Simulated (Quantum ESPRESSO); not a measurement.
# Grüneisen parameters and expansion of MgI2 (P-3m1), part 2 of 9

Aim: how the vibrations of MgI2 shift with volume, and the expansion that follows.

Quantum ESPRESSO 7.5; DFT PBEsol, scalar-relativistic, plane waves, GBRV ultrasoft pseudopotentials.

So far. Step 2 (Probe on a coarse mesh): The start is under -0.82 GPa at this level and looks like an insulator or semiconductor on this mesh.

The database entry behind the starting cell has ideal inner coordinates that were not refined, so it need not match the best structure at ambient conditions.

**3. Finding the static equilibrium**

The vibrations must be taken about the equilibrium of this functional, not about the starting cell, so the structure is relaxed.

The input, relax.in:

```
&CONTROL
  calculation   = 'vc-relax'
  prefix        = 'x'
  outdir        = './tmp'
  pseudo_dir    = './pseudo'
  tprnfor       = .true.
  tstress       = .true.
  forc_conv_thr = 2.0d-05
  etot_conv_thr = 1.0d-07
  nstep         = 40
/
&SYSTEM
  ibrav       = 0
  nat         = 3
  ntyp        = 2
  ecutwfc     = 45.0
  ecutrho     = 270.0
  occupations = 'fixed'
  nbnd        = 14
/
&ELECTRONS
  conv_thr         = 1.0d-11
  mixing_beta      = 0.7
  electron_maxstep = 100
/
&IONS
/
&CELL
  press_conv_thr = 0.1
/
ATOMIC_SPECIES
 Mg     24.3050  Mg.upf
 I     126.9045  I.upf
CELL_PARAMETERS angstrom
     4.140000000    0.000000000    0.000000000
    -2.070000000    3.585345172    0.000000000
     0.000000000    0.000000000    6.880000000
ATOMIC_POSITIONS crystal
 Mg     0.000000000   0.000000000   0.000000000
 I      0.333333333   0.666666667   0.250000000
 I      0.666666667   0.333333333   0.750000000
K_POINTS automatic
 6 6 4 0 0 0
```

Launch:

```
OMP_NUM_THREADS=1 mpirun -n 8 pw.x -nk 8 -in relax.in > relax.out
```

Output:

```text
[banner, memory and clock lines left out]
Program PWSCF v.7.5

     Message from routine setup:
     using ibrav=0 with symmetry is DISCOURAGED, use correct ibrav instead

     G-vector sticks info

     bravais-lattice index     =            0
     lattice parameter (alat)  =       7.8235  a.u.
     unit-cell volume          =     689.1541 (a.u.)^3
     number of atoms/cell      =            3
     number of atomic types    =            2
     number of electrons       =        24.00
     number of Kohn-Sham states=           14
     kinetic-energy cutoff     =      45.0000  Ry
     charge density cutoff     =     270.0000  Ry
     scf convergence threshold =      1.0E-11
     mixing beta               =       0.7000
     number of iterations used =            8  plain     mixing
     energy convergence thresh.=      1.0E-07
     force convergence thresh. =      2.0E-05
     press convergence thresh. =      1.0E-01
     Exchange-correlation= SLA  PW   PSX  PSC
                           (   1   4  10   8   0   0   0)
     nstep                     =           40

     celldm(1)=   7.823466  celldm(2)=   0.000000  celldm(3)=   0.000000
     celldm(4)=   0.000000  celldm(5)=   0.000000  celldm(6)=   0.000000

     crystal axes: (cart. coord. in units of alat)
               a(1) = (   1.000000   0.000000   0.000000 )
               a(2) = (  -0.500000   0.866025   0.000000 )
               a(3) = (   0.000000   0.000000   1.661836 )

     reciprocal axes: (cart. coord. in units 2 pi/alat)
               b(1) = (  1.000000  0.577350 -0.000000 )
               b(2) = (  0.000000  1.154701  0.000000 )
               b(3) = (  0.000000 -0.000000  0.601744 )

     PseudoPot. # 1 for Mg read from file:
     ./pseudo/Mg.upf
     Pseudo is Ultrasoft, Zval = 10.0
     Using radial grid of  821 points,  7 beta functions with:
                l(1) =   0
                l(2) =   0
                l(3) =   0
                l(4) =   1
                l(5) =   1
                l(6) =   2
                l(7) =   2
     Q(r) pseudized with  8 coefficients,  rinner =    1.200   1.200   1.200
                                                       1.200   1.200

     PseudoPot. # 2 for I  read from file:
     ./pseudo/I.upf
     Pseudo is Ultrasoft + core correction, Zval =  7.0
     Using radial grid of  893 points,  6 beta functions with:
                l(1) =   0
                l(2) =   0
                l(3) =   1
                l(4) =   1
                l(5) =   2
                l(6) =   2
     Q(r) pseudized with  8 coefficients,  rinner =    1.500   1.500   1.500
                                                       1.500   1.500

     atomic species   valence    mass     pseudopotential
     Mg               10.00    24.30500     Mg( 1.00)
     I                 7.00   126.90450     I ( 1.00)

     12 Sym. Ops., with inversion, found

   Cartesian axes

     site n.     atom                  positions (alat units)
         1        Mg     tau(   1) = (   0.0000000   0.0000000   0.0000000  )
         2        I      tau(   2) = (  -0.0000000   0.5773503   0.4154589  )
         3        I      tau(   3) = (   0.5000000   0.2886751   1.2463768  )

     number of k points=    24
                       cart. coord. in units 2pi/alat
        k(    1) = (   0.0000000   0.0000000   0.0000000), wk =   0.0138889
        k(    2) = (   0.0000000   0.0000000   0.1504360), wk =   0.0277778
        k(    3) = (   0.0000000   0.0000000  -0.3008721), wk =   0.0138889
        k(    4) = (   0.0000000   0.1924501   0.0000000), wk =   0.0833333
        k(    5) = (   0.0000000   0.1924501   0.1504360), wk =   0.0833333
        k(    6) = (   0.0000000   0.1924501  -0.3008721), wk =   0.0833333
        k(    7) = (   0.0000000   0.3849002   0.0000000), wk =   0.0833333
        k(    8) = (   0.0000000   0.3849002   0.1504360), wk =   0.0833333
        k(    9) = (   0.0000000   0.3849002  -0.3008721), wk =   0.0833333
        k(   10) = (   0.0000000  -0.5773503   0.0000000), wk =   0.0416667
        k(   11) = (   0.0000000  -0.5773503   0.1504360), wk =   0.0833333
        k(   12) = (   0.0000000  -0.5773503  -0.3008721), wk =   0.0416667
        k(   13) = (   0.1666667   0.2886751   0.0000000), wk =   0.0833333
        k(   14) = (   0.1666667   0.2886751   0.1504360), wk =   0.1666667
        k(   15) = (   0.1666667   0.2886751  -0.3008721), wk =   0.0833333
        k(   16) = (   0.1666667   0.4811252   0.0000000), wk =   0.1666667
[...]
Dense  grid:    51675 G-vectors     FFT dimensions: (  45,  45,  72)

     Smooth grid:    28147 G-vectors     FFT dimensions: (  36,  36,  60)

     Check: negative core charge=   -0.000002

     Initial potential from superposition of free atoms

     starting charge      23.6996, renormalised to      24.0000
     Starting wfcs are   13 randomized atomic wfcs +    1 random wfcs

     per-process dynamical memory:    57.9 Mb

     Self-consistent Calculation

     iteration #  1     ecut=    45.00 Ry     beta= 0.70
     Davidson diagonalization with overlap
     ethr =  1.00E-02,  avg # of iterations =  4.3

     Threshold (ethr) on eigenvalues was too large:
     Diagonalizing with lowered threshold

     Davidson diagonalization with overlap
     ethr =  2.83E-04,  avg # of iterations =  2.5

     total energy              =    -255.59213173 Ry
     estimated scf accuracy    <       0.06672835 Ry

     iteration #  2     ecut=    45.00 Ry     beta= 0.70
     Davidson diagonalization with overlap
     ethr =  2.78E-04,  avg # of iterations =  2.0

     total energy              =    -255.60587210 Ry
     estimated scf accuracy    <       0.00656439 Ry

     iteration #  3     ecut=    45.00 Ry     beta= 0.70
     Davidson diagonalization with overlap
     ethr =  2.74E-05,  avg # of iterations =  3.7

     total energy              =    -255.60668599 Ry
     estimated scf accuracy    <       0.00189562 Ry

     iteration #  4     ecut=    45.00 Ry     beta= 0.70
     Davidson diagonalization with overlap
     ethr =  7.90E-06,  avg # of iterations =  2.4

     total energy              =    -255.60719939 Ry
     estimated scf accuracy    <       0.00045528 Ry

     iteration #  5     ecut=    45.00 Ry     beta= 0.70
     Davidson diagonalization with overlap
     ethr =  1.90E-06,  avg # of iterations =  2.1

     total energy              =    -255.60728179 Ry
     estimated scf accuracy    <       0.00000091 Ry

     iteration #  6     ecut=    45.00 Ry     beta= 0.70
     Davidson diagonalization with overlap
     ethr =  3.78E-09,  avg # of iterations =  5.3

[...]
1.500   1.500

     atomic species   valence    mass     pseudopotential
     Mg               10.00    24.30500     Mg( 1.00)
     I                 7.00   126.90450     I ( 1.00)

     12 Sym. Ops., with inversion, found

   Cartesian axes

     site n.     atom                  positions (alat units)
         1        Mg     tau(   1) = (  -0.0000000   0.0000000   0.0000000  )
         2        I      tau(   2) = (  -0.0000000   0.5759826   0.4030522  )
         3        I      tau(   3) = (   0.4988155   0.2879913   1.2901223  )

     number of k points=    24
                       cart. coord. in units 2pi/alat
[...]
k(   17) = (   0.1670624   0.4822677   0.1476516), wk =   0.1666667
        k(   18) = (   0.1670624   0.4822677  -0.2953033), wk =   0.1666667
        k(   19) = (   0.3341248   0.5787212  -0.0000000), wk =   0.0277778
        k(   20) = (   0.3341248   0.5787212   0.1476516), wk =   0.0555556
        k(   21) = (   0.3341248   0.5787212  -0.2953033), wk =   0.0277778
        k(   22) = (  -0.0000000   0.1929071  -0.1476516), wk =   0.0833333
        k(   23) = (  -0.0000000   0.3858141  -0.1476516), wk =   0.0833333
        k(   24) = (  -0.1670624   0.4822677  -0.1476516), wk =   0.1666667

     Dense  grid:    52395 G-vectors     FFT dimensions: (  45,  45,  72)

     Smooth grid:    28545 G-vectors     FFT dimensions: (  36,  36,  60)

     Check: negative core charge=   -0.000002

     Initial potential from superposition of free atoms

     starting charge      23.6996, renormalised to      24.0000
     Starting wfcs are   13 randomized atomic wfcs +    1 random wfcs

     per-process dynamical memory:    60.8 Mb

     Self-consistent Calculation

[...]
total energy              =    -255.60848351 Ry
[...]
iteration #  4     ecut=    45.00 Ry     beta= 0.70
     Davidson diagonalization with overlap
     ethr =  2.21E-06,  avg # of iterations =  3.9

     total energy              =    -255.60857602 Ry
     estimated scf accuracy    <       0.00041321 Ry

     iteration #  5     ecut=    45.00 Ry     beta= 0.70
     Davidson diagonalization with overlap
     ethr =  1.72E-06,  avg # of iterations =  2.0

     total energy              =    -255.60865820 Ry
     estimated scf accuracy    <       0.00000186 Ry

     iteration #  6     ecut=    45.00 Ry     beta= 0.70
     Davidson diagonalization with overlap
     ethr =  7.74E-09,  avg # of iterations =  2.3

     total energy              =    -255.60865866 Ry
     estimated scf accuracy    <       0.00000014 Ry

     iteration #  7     ecut=    45.00 Ry     beta= 0.70
     Davidson diagonalization with overlap
     ethr =  5.94E-10,  avg # of iterations =  3.7

     total energy              =    -255.60865873 Ry
     estimated scf accuracy    <       0.00000001 Ry

     iteration #  8     ecut=    45.00 Ry     beta= 0.70
     Davidson diagonalization with overlap
     ethr =  4.95E-11,  avg # of iterations =  2.8

     total energy              =    -255.60865874 Ry
     estimated scf accuracy    <          7.3E-11 Ry

     iteration #  9     ecut=    45.00 Ry     beta= 0.70
     Davidson diagonalization with overlap
     ethr =  3.06E-13,  avg # of iterations =  5.8

     total energy              =    -255.60865874 Ry
     estimated scf accuracy    <          1.3E-11 Ry

     iteration # 10     ecut=    45.00 Ry     beta= 0.70
     Davidson diagonalization with overlap
     ethr =  1.00E-13,  avg # of iterations =  2.0

     total energy              =    -255.60865874 Ry
     estimated scf accuracy    <          2.3E-13 Ry

     iteration # 11     ecut=    45.00 Ry     beta= 0.70
     Davidson diagonalization with overlap
     ethr =  1.00E-13,  avg # of iterations =  1.0

     End of self-consistent calculation

          k = 0.0000 0.0000 0.0000 (  3551 PWs)   bands (ev):

[...]
k = 0.0000 0.0000 0.1477 (  3580 PWs)   bands (ev):

[...]
k =-0.0000-0.0000-0.2953 (  3580 PWs)   bands (ev):

[...]
k =-0.0000 0.1929-0.0000 (  3599 PWs)   bands (ev):

[...]
k =-0.0000 0.1929 0.1477 (  3567 PWs)   bands (ev):

[...]
k =-0.0000 0.1929-0.2953 (  3584 PWs)   bands (ev):

[...]
k =-0.0000 0.3858-0.0000 (  3552 PWs)   bands (ev):

[...]
k =-0.0000 0.3858 0.1477 (  3553 PWs)   bands (ev):

[...]
k =-0.0000 0.3858-0.2953 (  3548 PWs)   bands (ev):

[...]
k = 0.0000-0.5787 0.0000 (  3558 PWs)   bands (ev):

[...]
k = 0.0000-0.5787 0.1477 (  3560 PWs)   bands (ev):

[...]
k = 0.0000-0.5787-0.2953 (  3580 PWs)   bands (ev):

[...]
k = 0.1671 0.2894-0.0000 (  3552 PWs)   bands (ev):

[...]
k = 0.1671 0.2894 0.1477 (  3562 PWs)   bands (ev):

[...]
k = 0.1671 0.2894-0.2953 (  3556 PWs)   bands (ev):

[...]
k = 0.1671 0.4823-0.0000 (  3544 PWs)   bands (ev):

[...]
k = 0.1671 0.4823 0.1477 (  3564 PWs)   bands (ev):

   -71.7961 -38.7513 -38.7507 -38.7490  -8.3480  -8.1592  -0.4398   0.2538
[...]
k = 0.1671 0.4823-0.2953 (  3564 PWs)   bands (ev):

   -71.7961 -38.7513 -38.7507 -38.7490  -8.3183  -8.1894  -0.4287   0.0566
[...]
k = 0.3341 0.5787-0.0000 (  3564 PWs)   bands (ev):

   -71.7961 -38.7511 -38.7511 -38.7490  -8.1847  -8.1847  -0.3186   0.5796
[...]
k = 0.3341 0.5787 0.1477 (  3552 PWs)   bands (ev):

   -71.7961 -38.7511 -38.7511 -38.7490  -8.1836  -8.1836  -0.2554   0.3982
     0.3982   0.9508   2.1560   2.1560   7.3411   9.3343

          k = 0.3341 0.5787-0.2953 (  3564 PWs)   bands (ev):

   -71.7961 -38.7511 -38.7511 -38.7490  -8.1825  -8.1825  -0.1792   0.2618
     0.2618   0.8166   2.4307   2.4307   7.8249   8.7374

          k =-0.0000 0.1929-0.1477 (  3567 PWs)   bands (ev):

   -71.7961 -38.7506 -38.7504 -38.7491  -8.8883  -8.3846  -0.0778   1.4999
     2.0804   2.3613   2.6035   2.8795   7.8235   8.4418

          k =-0.0000 0.3858-0.1477 (  3553 PWs)   bands (ev):

   -71.7961 -38.7511 -38.7505 -38.7490  -8.5551  -8.2228  -0.0990   0.1872
     1.3310   1.9252   2.4826   2.6216   7.1300   8.0438

          k =-0.1671 0.4823-0.1477 (  3564 PWs)   bands (ev):

   -71.7961 -38.7513 -38.7507 -38.7490  -8.3463  -8.1613  -0.3679   0.1110
     1.1522   1.3916   2.0480   2.4276   7.2862   8.7187

     highest occupied, lowest unoccupied level (ev):     2.9995    6.5435

!    total energy              =    -255.60865874 Ry
     estimated scf accuracy    <          8.2E-15 Ry

     The total energy is the sum of the following terms:
     one-electron contribution =    -134.75944531 Ry
     hartree contribution      =      71.03970525 Ry
     xc contribution           =    -112.45441623 Ry
     ewald contribution        =     -79.43450245 Ry

     convergence has been achieved in  11 iterations

     Forces acting on atoms (cartesian axes, Ry/au):

     atom    1 type  1   force =     0.00000000    0.00000000    0.00000000
     atom    2 type  2   force =    -0.00000000   -0.00000000   -0.00001182
     atom    3 type  2   force =    -0.00000000   -0.00000000    0.00001182

     Total force =     0.000017     Total SCF correction =     0.000000

     Computing stress (Cartesian axis) and pressure

          total   stress  (Ry/bohr**3)                   (kbar)     P=       -0.00
  -0.00000003  -0.00000000  -0.00000000           -0.00       -0.00       -0.00
  -0.00000000  -0.00000003  -0.00000000           -0.00       -0.00       -0.00
   0.00000000   0.00000000  -0.00000001            0.00        0.00       -0.00

     XML data file, charge density, pseudopotentials, collected wavefunctions
```

It took 74 s on 8 MPI ranks of Arm Neoverse V1, shared host; 9.8 min of CPU time.

Relaxation path:

```csv
step,energy less that of the first step (eV),largest force (eV/Å),volume (Å³)
1,0.0000,0.2938,102.12
2,-0.0053,0.2443,101.69
3,-0.0109,0.1707,101.11
4,-0.0147,0.0620,100.37
5,-0.0150,0.0340,100.28
6,-0.0153,0.0173,100.36
7,-0.0157,0.0050,100.56
8,-0.0163,0.0064,101.00
9,-0.0169,0.0129,101.79
10,-0.0172,0.0076,102.34
11,-0.0173,0.0003,102.61
12,-0.0175,0.0118,102.89
13,-0.0178,0.0233,103.19
14,-0.0182,0.0282,103.50
15,-0.0184,0.0184,103.62
16,-0.0185,0.0050,103.61
17,-0.0185,0.0005,103.57
18,-0.0185,0.0001,103.56
19,-0.0187,0.0003,103.56
```

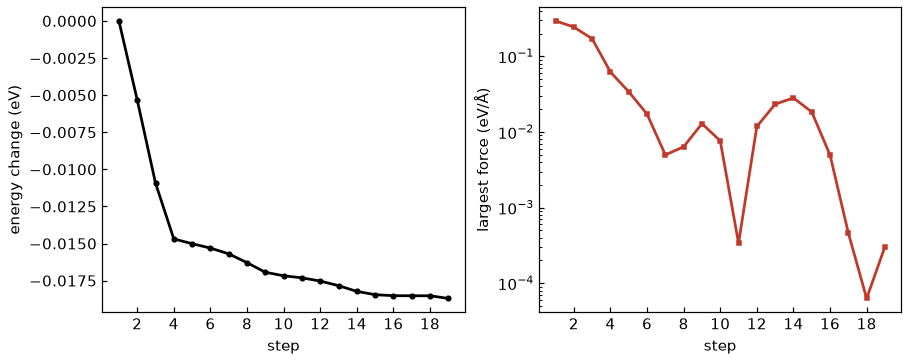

Energy and largest force along the relaxation.

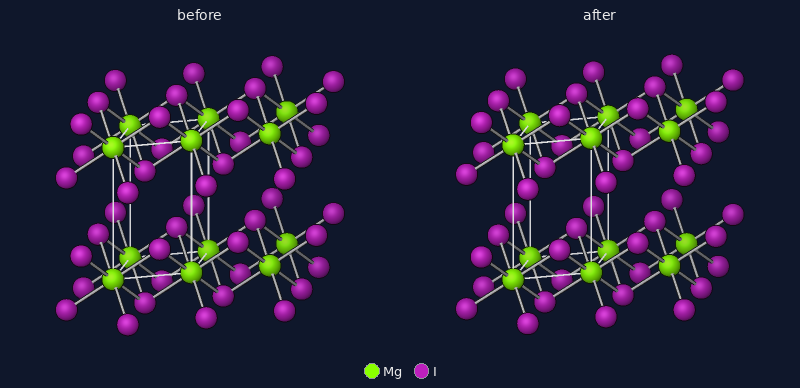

The structure before and after the relaxation, drawn at the same scale.

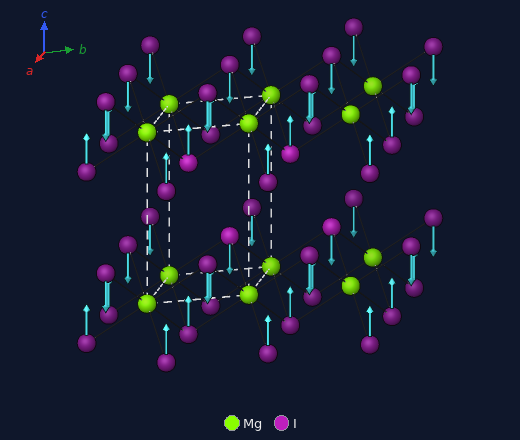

Displacements in the relaxation, exaggerated, measured against the changing cell; the longest in the cell stands for 0.08 Å. 1×2×1 cells are drawn. Some periodic images of atoms are drawn too.

```csv
"conventional cell, symmetrised",before,after,change
a (Å),4.140,4.130,-0.2 %
b (Å),4.140,4.130,-0.2 %
c (Å),6.880,7.010,+1.9 %
volume (Å³/atom),34.04,34.52,+1.4 %
```

The atoms that moved most (Å, as changes of fractional coordinates times the final cell):

```csv
atom,dx,dy,dz,length
I2,0.000,0.000,-0.084,0.084
I3,0.000,0.000,0.084,0.084
```

The relaxed structure:

```
CELL_PARAMETERS angstrom
4.13019 0.00000 0.00000
-2.06510 3.57685 0.00000
0.00000 0.00000 7.00974
ATOMIC_POSITIONS crystal
Mg 0.00000 0.00000 0.00000
I 0.33333 0.66667 0.23805
I 0.66667 0.33333 0.76195
```

This step gave:

```yaml
volume_per_atom: 34.52 Å³
pressure: 0 GPa
gap_on_the_k_mesh: 3.544 eV
```

After the last step pw.x solved the final cell once more on a basis chosen for it, which moves the energy without moving the atoms.

(Part 2 of 9 ends here.)

[Logs are printed without paths, hosts, clocks, repeated set-up lines and the standing remarks that a program may print on its own settings, such as how far it seeks lower states.]

[Hosts, paths, dates, database ids (printed as entryN), source tags and the programs' standing remarks are cut or masked in the printed files.]

[A step with changed settings may run another functional than the one named; its input shows which.]

[Of the runs on displaced cells, only some may be shown.]
